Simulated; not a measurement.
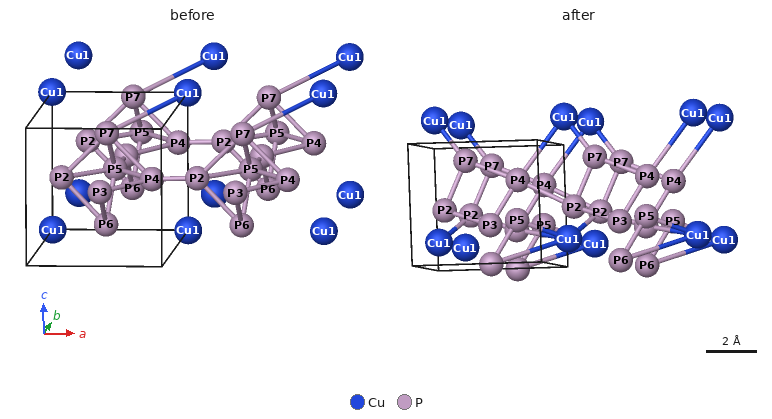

The structure of a crystal of CuP$_{6}$ (a generated structure, set up in P1) (coarse preliminary run) before (left) and after (right) a relaxation, at one scale.

A ball-and-stick model of the cell of the calculation, repeated 2 × 2 × 1 with one cell outlined, seen slightly off an axis.

These are results of DFT PBE, scalar-relativistic, plane waves, PAW, not measurements. Settings: plane-wave cutoff 420 eV; k-point mesh 4 × 4 × 4; occupations gaussian; smearing width 0.2 eV; no spin polarisation; cell and atoms relaxed; force threshold 0.025 eV/Å; at most 60 steps.

Summarise the run.

The run was cut off at its time limit before the relaxation converged, so the last structure is only a point on the way. Cu1 moves most relative to the cell: 1.46 Å roughly along +c. By element the largest moves are Cu 1.46 Å, P 1.28 Å. Cell: a 5.648 → 5.403 Å (−4.3 %), b 5.838 → 5.703 Å (−2.3 %), c 5.816 → 5.864 Å (+0.8 %), α 91.3° → 124.1°, β 86.9° → 83.0°, γ 92.1° → 92.9°. Volume −22.4 %. Near-neighbour distances that change, for instance: Cu1–P2 4.308 → 2.270 Å, P4–P6 4.239 → 2.275 Å, Cu1–P7 4.018 → 2.209 Å, Cu1–P5 4.025 → 2.303 Å. New bonds form: Cu1–P2 (4.31 → 2.27 Å), Cu1–P3 (4.05 → 2.64 Å), Cu1–P5 (4.02 → 2.30 Å), Cu1–P7 (4.02 → 2.21 Å). Among the angles between lasting bonds that change: P4–P7–P6 134.0° → 59.1°, P2–P4–P3 133.9° → 91.9°, P2–P4–P7 132.4° → 173.3°. The space group stays P1 (No. 1). After 23 geometry steps the energy has fallen by 942 meV per atom. Largest force component: 3.3 eV/Å at the start, 0.51 eV/Å at the end. The pressure goes from 2.21 to 0.34 GPa. Cost: 5.2 min on 1 thread of Intel(R) Xeon(R) 6975P-C (Granite Rapids), on a shared host, peak memory 0.53 GiB.
